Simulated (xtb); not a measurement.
## Run report: C₂H₆ClFSi, frequency calculation (part 1 of 2)

C₂H₆ClFSi, SMILES FC(Cl)C[SiH3], computed with GFN2-xTB (xtb 6.7.1).

The geometry was optimised with GFN2-xTB.

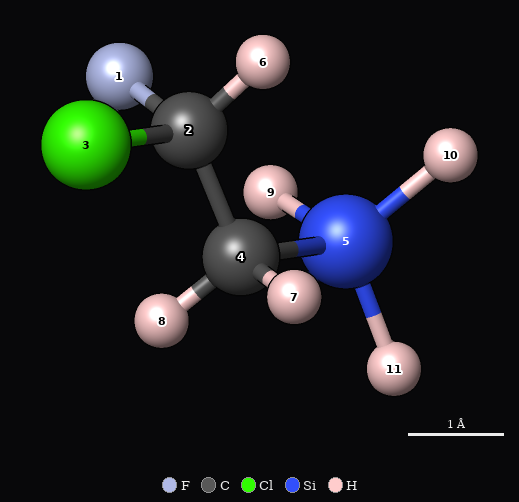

*The input geometry (ball-and-stick view, seen at a tilt; atoms are numbered from 1 in the order of the input).*

Bond lengths as drawn: C–C 1.50 Å, C–Cl 1.80 Å, C–F 1.36 Å, C–H 1.09 to 1.10 Å, C–Si 1.91 Å and H–Si 1.46 Å.

**The input (mol.xyz)**
```
11
C2H6ClFSi
F     -0.266287     0.140824     1.953909
C      0.652806    -0.378920     1.093019
Cl     1.289668    -1.882301     1.845238
C      0.037342    -0.646867    -0.251092
Si    -0.691688     0.947816    -1.018914
H      1.487702     0.329128     1.054357
H      0.802057    -1.073782    -0.898033
H     -0.745444    -1.396816    -0.134170
H     -1.746759     1.467425    -0.156311
H      0.395751     1.918858    -1.156062
H     -1.215147     0.574634    -2.331930
```

**File xtb.inp**
```
$hess
   step=0.01
$end
```

Run on 1 thread of Intel Xeon (Granite Rapids), 16 GiB of memory available, shared host.

Launch command:
```bash
xtb mol.xyz --hess --gfn 2 --input xtb.inp -c 0 > run.log
```

**Output**
```
* xtb version 6.7.1
   ID    Z sym.   atoms
    1    9 F      1
    2    6 C      2, 4
    3   17 Cl     3
    4   14 Si     5
    5    1 H      6-11

           -------------------------------------------------
          |                Calculation Setup                |
           -------------------------------------------------

          program call               : xtb mol.xyz --hess --gfn 2 --input xtb.inp -c 0
          coordinate file            : mol.xyz
          omp threads                :                     1

           -------------------------------------------------
          |                 G F N 2 - x T B                 |
           -------------------------------------------------

      * Hamiltonian:
        H0-scaling (s, p, d)           1.850000    2.230000    2.230000
        zeta-weighting                 0.500000
      * Dispersion:
        s8                             2.700000
        a1                             0.520000
        a2                             5.000000
        s9                             5.000000
      * Repulsion:
        kExp                           1.500000    1.000000
        rExp                           1.000000
      * Coulomb:
        alpha                          2.000000
        third order                    shell-resolved
        anisotropic                    true
        a3                             3.000000
        a5                             4.000000
        cn-shift                       1.200000
        cn-exp                         4.000000
        max-rad                        5.000000

          ...................................................
          :                      SETUP                      :
          :.................................................:
          :  # basis functions                  38          :
          :  # atomic orbitals                  36          :
          :  # shells                           18          :
          :  # electrons                        32          :
          :  max. iterations                   250          :
          :  Hamiltonian                  GFN2-xTB          :
          :  restarted?                      false          :
          :  GBSA solvation                  false          :
          :  PC potential                    false          :
          :  electronic temp.          300.0000000     K    :
          :  accuracy                    1.0000000          :
          :  -> integral cutoff          0.2500000E+02      :
          :  -> integral neglect         0.1000000E-07      :
          :  -> SCF convergence          0.1000000E-05 Eh   :
          :  -> wf. convergence          0.1000000E-03 e    :
          :  Broyden damping             0.4000000          :
          :  net charge                          0          :
          :  unpaired electrons                  0          :
          ...................................................

 iter      E             dE          RMSdq      gap      omega  full diag
   1    -18.3524441 -0.183524E+02  0.575E+00    6.60       0.0  T
   2    -18.4621704 -0.109726E+00  0.290E+00    5.38       1.0  T
   3    -18.4662959 -0.412550E-02  0.194E+00    5.75       1.0  T
   4    -18.4681941 -0.189816E-02  0.763E-01    5.85       1.0  T
   5    -18.4681938  0.292524E-06  0.426E-01    5.91       1.0  T
   6    -18.4683222 -0.128407E-03  0.101E-01    5.82       1.0  T
   7    -18.4683425 -0.202902E-04  0.671E-02    5.83       1.0  T
   8    -18.4683461 -0.360212E-05  0.110E-02    5.83       2.7  T
   9    -18.4683462 -0.114661E-06  0.424E-03    5.83       7.1  T
  10    -18.4683462 -0.234125E-07  0.162E-03    5.83      18.7  T
  11    -18.4683462 -0.557817E-08  0.962E-04    5.83      31.4  T
  12    -18.4683462 -0.248493E-08  0.599E-04    5.83      50.3  T

   *** convergence criteria satisfied after 12 iterations ***

         #    Occupation            Energy/Eh            Energy/eV
      -------------------------------------------------------------
         1        2.0000           -1.0606165             -28.8608
       ...           ...                  ...                  ...
        10        2.0000           -0.4811131             -13.0918
        11        2.0000           -0.4790965             -13.0369
        12        2.0000           -0.4474648             -12.1761
        13        2.0000           -0.4450293             -12.1099
        14        2.0000           -0.4366039             -11.8806
        15        2.0000           -0.4285095             -11.6603
        16        2.0000           -0.4192616             -11.4087 (HOMO)
        17                         -0.2050042              -5.5784 (LUMO)
        18                         -0.1973181              -5.3693
        19                         -0.1952624              -5.3134
        20                         -0.1678135              -4.5664
        21                         -0.1010362              -2.7493
       ...                                ...                  ...
        36                          0.6788007              18.4711
      -------------------------------------------------------------
                  HL-Gap            0.2142575 Eh            5.8302 eV
             Fermi-level           -0.3121329 Eh           -8.4936 eV

 SCC (total)                   0 d,  0 h,  0 min,  0.005 sec
 SCC setup                      ...        0 min,  0.000 sec (  1.302%)
 Dispersion                     ...        0 min,  0.000 sec (  0.687%)
 classical contributions        ...        0 min,  0.000 sec (  0.227%)
 integral evaluation            ...        0 min,  0.001 sec ( 18.711%)
 iterations                     ...        0 min,  0.002 sec ( 48.349%)
 molecular gradient             ...        0 min,  0.002 sec ( 29.721%)
 printout                       ...        0 min,  0.000 sec (  0.875%)

         :::::::::::::::::::::::::::::::::::::::::::::::::::::
         ::                     SUMMARY                     ::
         :::::::::::::::::::::::::::::::::::::::::::::::::::::
         :: total energy             -18.351348423289 Eh    ::
         :: gradient norm              0.000040666767 Eh/a0 ::
         :: HOMO-LUMO gap              5.830242879249 eV    ::
         ::.................................................::
         :: SCC energy               -18.468341686910 Eh    ::
         :: -> isotropic ES            0.031611799540 Eh    ::
         :: -> anisotropic ES          0.001509564203 Eh    ::
         :: -> anisotropic XC         -0.000912097779 Eh    ::
         :: -> dispersion             -0.006830369737 Eh    ::
         :: repulsion energy           0.116993263621 Eh    ::
         :: add. restraining           0.000000000000 Eh    ::
         :: total charge              -0.000000000000 e     ::
         :::::::::::::::::::::::::::::::::::::::::::::::::::::

           -------------------------------------------------
          |                Numerical Hessian                |
           -------------------------------------------------
step length          :   0.01000
SCC accuracy         :   0.30000
Hessian scale factor :   1.00000
frozen atoms in %    :   0.00000    0
RMS gradient         :   0.00003
estimated CPU  time      0.00 min

writing file <hessian>.

 projected vibrational frequencies (cm⁻¹)
eigval :       -0.00    -0.00    -0.00     0.00     0.00     0.00
eigval :       63.33   118.20   152.12   259.94   352.66   435.20
eigval :      516.50   547.54   695.56   749.77   762.11   776.80
eigval :      784.83   798.91   944.14  1097.34  1138.19  1199.33
eigval :     1240.66  1297.78  1456.45  2267.53  2288.92  2321.08
eigval :     2922.61  2997.73  3011.58
           -------------------------------------------------
          |                Property Printout                |
           -------------------------------------------------

    * Orbital Energies and Occupations

         #    Occupation            Energy/Eh            Energy/eV
      -------------------------------------------------------------
         1        2.0000           -1.0606183             -28.8609
       ...           ...                  ...                  ...
         4        2.0000           -0.6470873             -17.6081
         5        2.0000           -0.6018780             -16.3779
         6        2.0000           -0.5750104             -15.6468
         7        2.0000           -0.5548200             -15.0974
         8        2.0000           -0.5369349             -14.6107
         9        2.0000           -0.4951182             -13.4729
        10        2.0000           -0.4811174             -13.0919
        11        2.0000           -0.4791006             -13.0370
        12        2.0000           -0.4474685             -12.1762
        13        2.0000           -0.4450333             -12.1100
        14        2.0000           -0.4366074             -11.8807
        15        2.0000           -0.4285131             -11.6604
        16        2.0000           -0.4192654             -11.4088 (HOMO)
        17                         -0.2050109              -5.5786 (LUMO)
        18                         -0.1973245              -5.3695
        19                         -0.1952686              -5.3135
        20                         -0.1678221              -4.5667
        21                         -0.1010426              -2.7495
        22                         -0.0971879              -2.6446
        23                         -0.0064475              -0.1754
        24                          0.0097116               0.2643
        25                          0.0154659               0.4208
        26                          0.0157869               0.4296
        27                          0.0650222               1.7693
       ...                                ...                  ...
        36                          0.6787958              18.4710
      -------------------------------------------------------------
                  HL-Gap            0.2142545 Eh            5.8302 eV
             Fermi-level           -0.3121381 Eh           -8.4937 eV

     #   Z          covCN         q      C6AA      α(0)
     1   9 F        0.812    -0.228    11.523     4.010
     2   6 C        3.591     0.223    17.671     6.090
     3  17 Cl       0.939    -0.194   105.242    15.695
     4   6 C        3.725    -0.178    24.090     7.008
     5  14 Si       3.650     0.454    98.652    19.043
     6   1 H        0.924     0.054     2.266     2.354
     7   1 H        0.925     0.044     2.402     2.424
     8   1 H        0.925     0.052     2.301     2.372
     9   1 H        0.920    -0.064     4.451     3.300
    10   1 H        0.918    -0.082     4.983     3.491
    11   1 H        0.919    -0.081     4.937     3.475

 Mol. C6AA /au·bohr⁶  :       1887.256781
 Mol. C8AA /au·bohr⁸  :      62279.888586
 Mol. α(0) /au        :         69.262270

Wiberg/Mayer (AO) data.
largest (>0.10) Wiberg bond orders for each atom
```

Run time: the xtb run behind this (11 atoms in its input) took 0.28 s on one thread of Intel Xeon 6975P-C (Granite Rapids). The machine was shared with other jobs.
